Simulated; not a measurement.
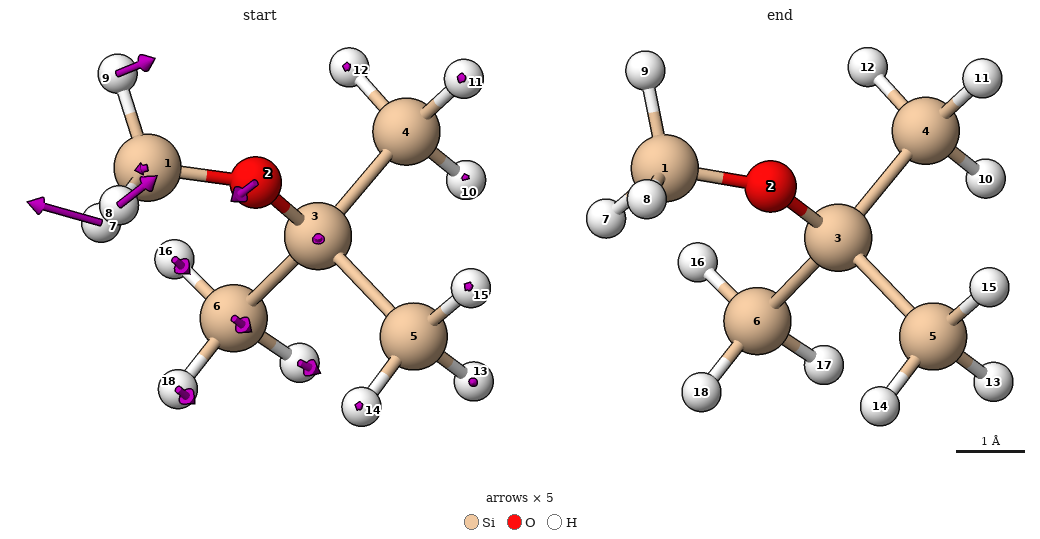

The structure of Si₅H₁₂O before (left) and after (right) a relaxation, at one scale. The purple arrows give the displacements, 5 times their true length.

A ball-and-stick model, seen from a free direction.

It is one of the separated products of a reaction.

The calculation used an electronic-structure code, RKS PBE0-D4/def2-TZVP. (force threshold 0.005 eV/Å; at most 200 steps)

> Describe what moved and what it gained.

After 8 geometry steps the energy has fallen by 0.069 eV. The largest force component goes from 1.1 to 0.0035 eV/Å. H7 moves most after the best rigid fit: 0.25 Å. Largest moves by element: H 0.25 Å, O 0.12 Å, Si 0.09 Å. Some distances before and after: Si1–O2 1.650 → 1.636 Å, Si1–H7 1.500 → 1.489 Å. Among the angles between lasting bonds that change: Si1–O2–Si3 137.2° → 143.5°, O2–Si1–H7 104.3° → 109.8°, O2–Si1–H8 113.0° → 109.3°. The run took about 40 s of wall time on a shared GPU.

Hardware: one NVIDIA H100 GPU, with 4 threads of AMD EPYC 7R13. The host and GPU were shared with other jobs. The program was a development build.
